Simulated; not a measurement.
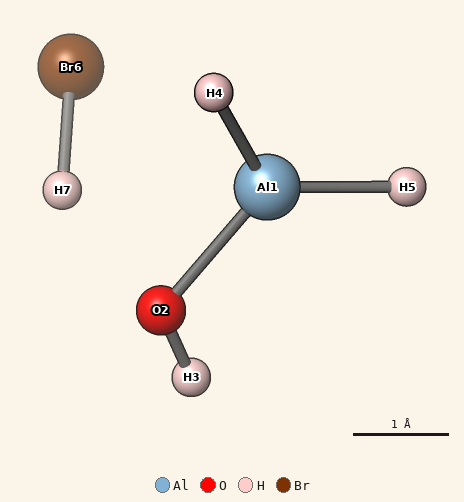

The input geometry (ball-and-stick view, seen at a tilt; atoms are numbered from 1 in the order of the input). Sticks mark near contacts.

Geometry relaxation of AlH₄BrO

System: AlH₄BrO.
Method: RKS PBE/def2-SVP.

It belongs to a series of runs on one base structure; here: end point A relaxed. Figures and captions count atoms from 1; the log counts them from 0 in places.

## Input
```yaml
crystal:
  periodic: [false, false, false]
  atoms:
    - { symbol: Al, position_ang: [-0.064833, -0.232209, 0.025935] }
    - { symbol: O, position_ang: [-0.035926, -0.318115, 1.789702] }
    - { symbol: H, position_ang: [-0.882056, -0.424142, 2.259622] }
    - { symbol: H, position_ang: [1.375059, -0.234449, -0.642033] }
    - { symbol: H, position_ang: [-1.471259, -0.278293, -0.731459] }
    - { symbol: Br, position_ang: [0.136494, 3.165259, 1.219986] }
    - { symbol: H, position_ang: [0.213721, 1.860849, 1.978448] }
basis:
  gaussian: { orbitals: def2-SVP }
hamiltonian:
  xc: pbe
relax:
  f_tol: 0.03
  max_steps: 50
```

Machine: 2 threads of Arm Neoverse V2, 24 GiB of memory available, shared host.

Command:
```bash
dft run input.yaml --threads 2 --pin off --max-ram 3072MiB --backend cpu --events-out ev --progress --plain --runs-dir out
```

## The program's output
```
The last accepted step is kept in [file] (removed where the run ends without a failure and the disk answers)
Engine: dft, aarch64-unknown-linux-gnu
Functional definition: PBE
  parameter kappa = 0.804
  parameter beta = 0.06672455060314922
  exchange = pbe_x(kappa = kappa, mu = beta*pi^2/3)
  correlation = pbe_c(beta = beta)
913 factors; their error is unknown
mean field evaluation 1: about -78721.3102 eV, gradient 5.8e1 eV
mean field evaluation 2: about -78652.5771 eV, gradient 1.7e2 eV
mean field evaluation 4: about -78727.4935 eV, gradient 6.8e0 eV
mean field evaluation 8: about -78727.6523 eV, gradient 1.1e-1 eV
mean field evaluation 16: about -78727.5779 eV, gradient 3.8e-5 eV
mean field -78727.57792815 eV, -2893.1851253904 hartree, gradient 3.8e-5 eV, S^2 0.000000; 0 other end points of the search recorded, 0 dependent functions left out
the calculation of the forces begins
reference -78727.57796674 eV, -2893.1851268088 hartree; 30, 30 occupied and 54, 54 virtual orbitals, 913 factors
relax step   1: F+E_penalty+E_count = -78727.57792815 eV  Δ(F+E_penalty+E_count) = +0.000e0 eV  max|allowed force component| = 1.083e0 eV/Å  Δτ_max = 0.0000 Å  (25 SCF iters, accepted)
these checks for a lower state are left out or cut short: starts, cluster_reference, orbital_swaps, neighbouring_geometries, increment
913 factors; their error is unknown
mean field -78727.68195699 eV, -2893.1889483800 hartree, gradient 5.3e-6 eV, S^2 0.000000; 0 other end points of the search recorded, 0 dependent functions left out
[... from here on the field's lines of each further geometry are left out, up to the last ...]
relax step   2: F+E_penalty+E_count = -78727.68195699 eV  Δ(F+E_penalty+E_count) = -1.040e-1 eV  max|allowed force component| = 3.710e-1 eV/Å  Δτ_max = 0.1946 Å  (27 SCF iters, accepted)
relax step   3: F+E_penalty+E_count = -78727.73161932 eV  Δ(F+E_penalty+E_count) = -4.966e-2 eV  max|allowed force component| = 8.807e-1 eV/Å  Δτ_max = 0.1904 Å  (33 SCF iters, accepted)
relax step   4: F+E_penalty+E_count = -78727.79561250 eV  Δ(F+E_penalty+E_count) = -6.399e-2 eV  max|allowed force component| = 1.127e0 eV/Å  Δτ_max = 0.1950 Å  (28 SCF iters, accepted)
relax step   5: F+E_penalty+E_count = -78727.89927948 eV  Δ(F+E_penalty+E_count) = -1.037e-1 eV  max|allowed force component| = 1.915e0 eV/Å  Δτ_max = 0.1952 Å  (32 SCF iters, accepted)
relax step   6: F+E_penalty+E_count = -78728.09162450 eV  Δ(F+E_penalty+E_count) = -1.923e-1 eV  max|allowed force component| = 2.914e0 eV/Å  Δτ_max = 0.1985 Å  (31 SCF iters, accepted)
relax step   7: F+E_penalty+E_count = -78728.02398937 eV  Δ(F+E_penalty+E_count) = +6.764e-2 eV  max|allowed force component| = 7.866e0 eV/Å  Δτ_max = 0.1496 Å  (32 SCF iters, rejected (line search))
relax step   8: F+E_penalty+E_count = -78728.37291284 eV  Δ(F+E_penalty+E_count) = -2.813e-1 eV  max|allowed force component| = 1.493e0 eV/Å  Δτ_max = 0.0736 Å  (26 SCF iters, accepted)
relax step   9: F+E_penalty+E_count = -78728.57928370 eV  Δ(F+E_penalty+E_count) = -2.064e-1 eV  max|allowed force component| = 7.301e-1 eV/Å  Δτ_max = 0.0974 Å  (26 SCF iters, accepted)
relax step  10: F+E_penalty+E_count = -78728.70157459 eV  Δ(F+E_penalty+E_count) = -1.223e-1 eV  max|allowed force component| = 3.701e-1 eV/Å  Δτ_max = 0.1499 Å  (27 SCF iters, accepted)
relax step  11: F+E_penalty+E_count = -78728.67865791 eV  Δ(F+E_penalty+E_count) = +2.292e-2 eV  max|allowed force component| = 5.722e-1 eV/Å  Δτ_max = 0.1753 Å  (26 SCF iters, rejected (line search))
relax step  12: F+E_penalty+E_count = -78728.73723984 eV  Δ(F+E_penalty+E_count) = -3.567e-2 eV  max|allowed force component| = 1.878e-1 eV/Å  Δτ_max = 0.0862 Å  (26 SCF iters, accepted)
relax step  13: F+E_penalty+E_count = -78728.74411847 eV  Δ(F+E_penalty+E_count) = -6.879e-3 eV  max|allowed force component| = 2.426e-1 eV/Å  Δτ_max = 0.0798 Å  (26 SCF iters, accepted)
relax step  14: F+E_penalty+E_count = -78728.74726019 eV  Δ(F+E_penalty+E_count) = -3.142e-3 eV  max|allowed force component| = 3.022e-1 eV/Å  Δτ_max = 0.0454 Å  (26 SCF iters, accepted)
relax step  15: F+E_penalty+E_count = -78728.74898490 eV  Δ(F+E_penalty+E_count) = -1.725e-3 eV  max|allowed force component| = 9.220e-2 eV/Å  Δτ_max = 0.0186 Å  (27 SCF iters, accepted)
the calculation of the forces begins
reference -78728.74924076 eV, -2893.2281703350 hartree; 30, 30 occupied and 54, 54 virtual orbitals, 913 factors
relax step  16: F+E_penalty+E_count = -78728.74920416 eV  Δ(F+E_penalty+E_count) = -2.193e-4 eV  max|allowed force component| = 9.733e-3 eV/Å  Δτ_max = 0.0122 Å  (27 SCF iters, accepted)
913 factors; their error is unknown
mean field evaluation 128: about -78728.7492 eV, gradient 1.3e-5 eV
```

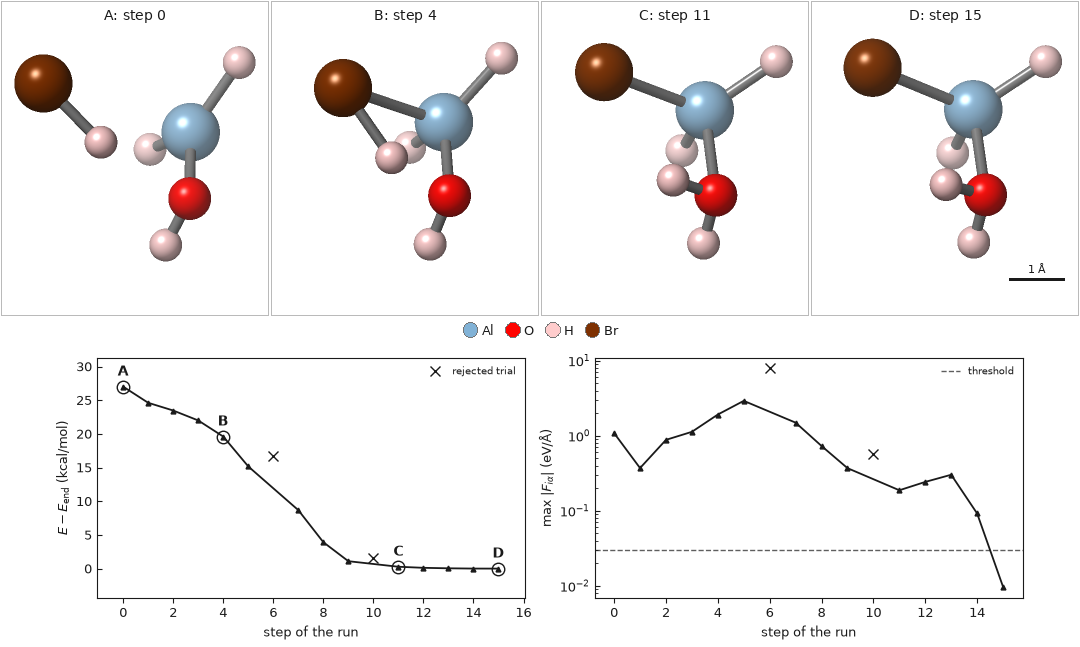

Frames of the relaxation (ball-and-stick view, seen at a tilt) above the curves, on which the letters mark them (the first geometry is step 0 here and step 1 in the log).

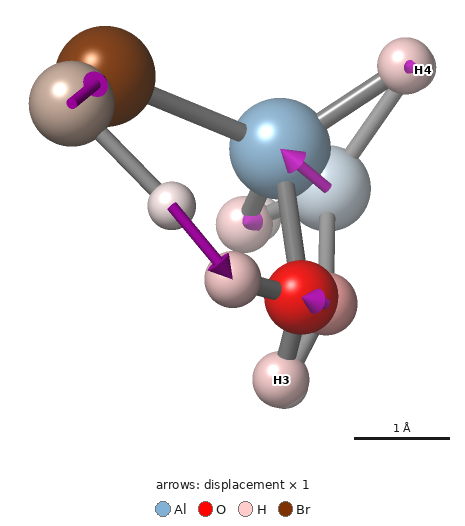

Start (faint) and end (solid) with the displacements as pink arrows, at true length (ball-and-stick view, seen at a tilt). The two geometries are laid on each other by the best rigid fit. H7 moves most after the best rigid fit: 1.02 Å. By element the largest moves are H 1.02 Å, Br 0.86 Å, Al 0.70 Å, O 0.36 Å. Distances before and after: Al1–Br6 3.607 → 2.349 Å, O2–H7 2.201 → 0.989 Å, Br6–H7 1.511 → 2.615 Å, Al1–O2 1.766 → 2.031 Å. New bonds form: Al1–Br6 (3.61 → 2.35 Å), O2–H7 (2.20 → 0.99 Å). Bonds break: Br6–H7 (1.51 → 2.62 Å). Among the angles that change: O2–Al1–H5 119.1° → 99.6°, O2–Al1–H4 113.9° → 105.4°, Al1–O2–H3 118.2° → 113.4°. After 15 geometry steps the energy has fallen by 27.0 kcal/mol. The largest force component goes from 1.1 to 0.0097 eV/Å. The line search rejected the trial steps at points 6, 10 (counted from 0) and went back. (Atoms are counted from 1 in the order of the input.)

```
mean field -78728.74920416 eV, -2893.2281689899 hartree, gradient 1.3e-5 eV, S^2 0.000000; 1 other end points of the search recorded, 0 dependent functions left out
the calculation of the forces begins
reference -78728.74924076 eV, -2893.2281703350 hartree; 30, 30 occupied and 54, 54 virtual orbitals, 913 factors
Total energy: -78728.74924076 eV, -2893.2281703350 hartree
Atom 0 at     0.033234     0.462168    -0.038540 Å, force    -0.000056    -0.003709    -0.005454 eV/Å
Atom 1 at    -0.019092     0.007300     1.940414 Å, force     0.003225    -0.003469     0.008705 eV/Å
Atom 2 at    -0.876181    -0.366340     2.230968 Å, force     0.003096     0.009047     0.000277 eV/Å
Atom 3 at     1.406518    -0.141646    -0.574694 Å, force    -0.000222     0.000869     0.000324 eV/Å
Atom 4 at    -1.407271    -0.086311    -0.476141 Å, force    -0.000033     0.000145     0.000302 eV/Å
Atom 5 at     0.099621     2.752331     0.480738 Å, force    -0.000020     0.006850    -0.000008 eV/Å
Atom 6 at     0.034372     0.911397     2.337456 Å, force    -0.005991    -0.009733    -0.004144 eV/Å
Dipole moment:    -0.284329    -0.394652     0.737389 e Å
```

## Trajectory as extended XYZ (Å, eV, eV/Å), 16 frames, from step=1 to step=16
```
7
Properties=species:S:1:pos:R:3:forces:R:3 step=1 energy=-78727.57793
Al   -0.0648   -0.2322    0.0259    0.0233   0.0723   0.3813
O    -0.0359   -0.3181    1.7897   -0.0506   0.2603  -0.3730
H    -0.8821   -0.4241    2.2596    0.0293  -0.0098   0.0211
H     1.3751   -0.2344   -0.6420    0.0078   0.0035  -0.0034
H    -1.4713   -0.2783   -0.7315    0.0112  -0.0092   0.0233
Br    0.1365    3.1653    1.2200    0.0573  -1.0828   0.5522
H     0.2137    1.8608    1.9784   -0.0783   0.7658  -0.6014
7
Properties=species:S:1:pos:R:3:forces:R:3 step=2 energy=-78727.68196
Al   -0.0586   -0.1690    0.0411    0.0492   0.2903   0.0150
O    -0.0382   -0.1473    1.8026   -0.3710  -0.1687   0.1566
H    -0.8695   -0.3810    2.2702    0.3482   0.1482  -0.1155
H     1.3811   -0.1889   -0.6286   -0.0039  -0.0302   0.0000
H    -1.4647   -0.2553   -0.7130    0.0129  -0.0722   0.0364
Br    0.1252    2.9720    1.1997    0.0228   0.1711  -0.1454
H     0.1959    1.7084    1.9282   -0.0581  -0.3385   0.0529
7
Properties=species:S:1:pos:R:3:forces:R:3 step=3 energy=-78727.73162
Al   -0.0486    0.0161    0.0844    0.0540  -0.1694  -0.2705
O    -0.0265   -0.1642    1.8480   -0.2043   0.1266   0.1582
H    -0.8800   -0.3521    2.2876    0.1995   0.0285  -0.0145
H     1.3878   -0.1216   -0.5891   -0.0372   0.0962   0.0217
H    -1.4512   -0.2106   -0.6583    0.0368   0.1203   0.0599
Br    0.1254    2.8148    1.0996   -0.0047   0.6785  -0.5916
H     0.1643    1.5564    1.8280   -0.0442  -0.8807   0.6367
7
Properties=species:S:1:pos:R:3:forces:R:3 step=4 energy=-78727.79561
Al   -0.0352    0.0835    0.0979    0.0688  -0.0128  -0.5397
O    -0.0171   -0.1274    1.8756    0.3227   0.1749   0.0901
H    -0.8643   -0.3002    2.3055   -0.3696  -0.1767   0.2785
H     1.4037   -0.0545   -0.5737   -0.0679  -0.0459   0.0206
H    -1.4495   -0.1374   -0.6275    0.0713   0.0374   0.0740
Br    0.1182    2.6500    0.9956    0.0032   1.1268  -0.7591
H     0.1153    1.4250    1.8268   -0.0285  -1.1037   0.8356
7
Properties=species:S:1:pos:R:3:forces:R:3 step=5 energy=-78727.89928
Al   -0.0051    0.1850    0.0914    0.0481  -0.3471  -0.8167
O     0.0056   -0.0672    1.9184   -0.6371   0.2290   0.6361
H    -0.8556   -0.2889    2.3510    0.5319  -0.0129  -0.2408
H     1.4243   -0.0292   -0.5818   -0.0713  -0.2005   0.0279
H    -1.4373   -0.0394   -0.5925    0.0635  -0.1082   0.0736
Br    0.1051    2.5031    0.8678    0.0442   1.9146  -0.6382
H     0.0342    1.2756    1.8461    0.0208  -1.4749   0.9580
7
Properties=species:S:1:pos:R:3:forces:R:3 step=6 energy=-78728.09162
Al    0.0233    0.2787    0.0468    0.1553  -0.7608  -1.0153
O     0.0016    0.0386    1.9737    1.7377  -0.1744  -0.7300
H    -0.7967   -0.2580    2.3625   -1.9434  -0.8604   1.0050
H     1.4360   -0.0849   -0.6106   -0.1311  -0.2047   0.1150
H    -1.4209    0.0099   -0.5846    0.0217  -0.2439   0.1018
Br    0.0783    2.4511    0.8154    0.1356   2.9135  -0.7698
H    -0.0505    1.1034    1.8971    0.0241  -0.6693   1.2933
7
Properties=species:S:1:pos:R:3:forces:R:3 step=7 energy=-78728.02399 accepted=F
Al    0.0479    0.3946   -0.0185    0.0852  -1.0571  -0.7821
O     0.0063    0.0851    1.9959   -1.0170  -7.8664   0.5223
H    -0.8513   -0.2794    2.4039    1.3956   0.6525  -0.6928
H     1.4344   -0.1431   -0.6459   -0.2191   0.0418   0.1957
H    -1.3986   -0.0319   -0.5729    0.0867  -0.0827   0.1097
Br    0.0663    2.5350    0.7599    0.1204   2.1002  -0.4768
H    -0.0338    0.9786    1.9778   -0.4518   6.2117   1.1239
7
Properties=species:S:1:pos:R:3:forces:R:3 step=8 energy=-78728.37291
Al    0.0271    0.2789    0.0258    0.0766  -0.1316  -0.5075
O     0.0100    0.0177    1.9727    0.2115   0.1965  -0.2112
H    -0.8190   -0.2778    2.3772   -0.4054  -0.2620   0.1968
H     1.4357   -0.0950   -0.6115   -0.0372  -0.2033   0.0655
H    -1.4203    0.0009   -0.5821   -0.0139  -0.2308   0.0665
Br    0.0806    2.5197    0.7887    0.0567   1.4928  -0.4811
H    -0.0429    1.0944    1.9295    0.1116  -0.8616   0.8711
7
Properties=species:S:1:pos:R:3:forces:R:3 step=9 energy=-78728.57928
Al    0.0275    0.3236   -0.0049    0.0033   0.1490  -0.2193
O     0.0015    0.0039    1.9576    0.4302   0.6784  -0.2219
H    -0.8274   -0.2869    2.3585   -0.5686  -0.3233   0.2232
H     1.4321   -0.1247   -0.5987   -0.0214  -0.1148   0.0346
H    -1.4216   -0.0338   -0.5702    0.0120  -0.1364   0.0415
Br    0.0788    2.6041    0.7434    0.0217   0.4771  -0.2659
H    -0.0197    1.0528    2.0145    0.1227  -0.7301   0.4078
7
Properties=species:S:1:pos:R:3:forces:R:3 step=10 energy=-78728.70157
Al    0.0276    0.3976   -0.0087    0.0691  -0.0534  -0.2153
O     0.0031    0.0024    1.9778    0.1382   0.3298  -0.2293
H    -0.8471   -0.3462    2.3063   -0.1415   0.0020   0.0956
H     1.4048   -0.1401   -0.5894    0.0419  -0.0673   0.0373
H    -1.4054   -0.0442   -0.5497   -0.0711  -0.0992   0.0768
Br    0.0853    2.6694    0.6109    0.0156   0.2583   0.0033
H     0.0028    0.9999    2.1529   -0.0522  -0.3701   0.2317
7
Properties=species:S:1:pos:R:3:forces:R:3 step=11 energy=-78728.67866 accepted=F
Al    0.0482    0.4997   -0.0860   -0.2530  -0.5722   0.3071
O    -0.0172    0.0223    1.9000   -0.0529   0.3545   0.2936
H    -0.8486   -0.3944    2.2144    0.1067   0.0555  -0.1387
H     1.4399   -0.1940   -0.5520   -0.3245   0.2874  -0.0597
H    -1.4483   -0.1234   -0.3993    0.4833   0.3228  -0.1510
Br    0.1282    2.7719    0.5671   -0.0026  -0.0752  -0.1817
H    -0.0311    0.9567    2.2559    0.0429  -0.3728  -0.0696
7
Properties=species:S:1:pos:R:3:forces:R:3 step=12 energy=-78728.73724
Al    0.0310    0.4265   -0.0365   -0.0015   0.0285   0.0159
O    -0.0055    0.0072    1.9586    0.0135   0.1676  -0.0891
H    -0.8544   -0.3543    2.2841   -0.0299  -0.0089   0.0088
H     1.4090   -0.1519   -0.5861   -0.0016  -0.0070   0.0152
H    -1.4112   -0.0693   -0.5254    0.0140  -0.0213   0.0426
Br    0.0926    2.7118    0.5725    0.0080   0.0289  -0.0486
H     0.0097    0.9689    2.2330   -0.0025  -0.1878   0.0551
7
Properties=species:S:1:pos:R:3:forces:R:3 step=13 energy=-78728.74412
Al    0.0304    0.4504   -0.0187    0.0166   0.0507  -0.2426
O    -0.0143    0.0032    1.9374   -0.0154   0.0763   0.1285
H    -0.8600   -0.3743    2.2552   -0.0032  -0.0079  -0.0189
H     1.4002   -0.1478   -0.5701    0.0092   0.0045   0.0232
H    -1.4052   -0.0739   -0.4962   -0.0182  -0.0085   0.0352
Br    0.0996    2.7509    0.5032   -0.0009  -0.0749   0.0218
H     0.0205    0.9305    2.2893    0.0119  -0.0401   0.0528
7
Properties=species:S:1:pos:R:3:forces:R:3 step=14 energy=-78728.74726
Al    0.0315    0.4659   -0.0352    0.0169  -0.0562  -0.0318
O    -0.0161    0.0092    1.9466    0.2463   0.3022  -0.0540
H    -0.8573   -0.3859    2.2365   -0.2309  -0.0768   0.0956
H     1.3990   -0.1506   -0.5740    0.0017   0.0151   0.0092
H    -1.4070   -0.0785   -0.4862   -0.0034   0.0094   0.0240
Br    0.1062    2.7550    0.4787   -0.0033   0.0089   0.0175
H     0.0150    0.9238    2.3338   -0.0273  -0.2025  -0.0604
7
Properties=species:S:1:pos:R:3:forces:R:3 step=15 energy=-78728.74898
Al    0.0331    0.4625   -0.0397   -0.0007   0.0178   0.0033
O    -0.0187    0.0117    1.9399   -0.0307  -0.0922  -0.0036
H    -0.8694   -0.3764    2.2325    0.0317   0.0262  -0.0094
H     1.4064   -0.1429   -0.5734   -0.0010  -0.0055  -0.0032
H    -1.4096   -0.0815   -0.4760    0.0037  -0.0065  -0.0005
Br    0.1032    2.7537    0.4745   -0.0008   0.0059  -0.0014
H     0.0263    0.9118    2.3424   -0.0021   0.0543   0.0149
7
Properties=species:S:1:pos:R:3:forces:R:3 step=16 energy=-78728.74920
Al    0.0332    0.4622   -0.0385   -0.0001  -0.0037  -0.0055
O    -0.0191    0.0073    1.9404    0.0032  -0.0035   0.0087
H    -0.8762   -0.3663    2.2310    0.0031   0.0090   0.0003
H     1.4065   -0.1416   -0.5747   -0.0002   0.0009   0.0003
H    -1.4073   -0.0863   -0.4761    0.0000   0.0001   0.0003
Br    0.0996    2.7523    0.4807    0.0000   0.0069   0.0000
H     0.0344    0.9114    2.3375   -0.0060  -0.0097  -0.0041
```

## Summary

```json
{"quantity": "outcome", "value": "converged"}
{"quantity": "total energy", "value": "−78728.7492 eV"}
{"quantity": "mean-field energy", "value": "−78728.7492 eV"}
{"quantity": "largest force (length of the vector) at the end", "value": "0.012 eV/Å"}
{"quantity": "wall time", "value": "21 s (CPU time 40 s)"}
{"quantity": "peak memory", "value": "0.12 GiB"}
```
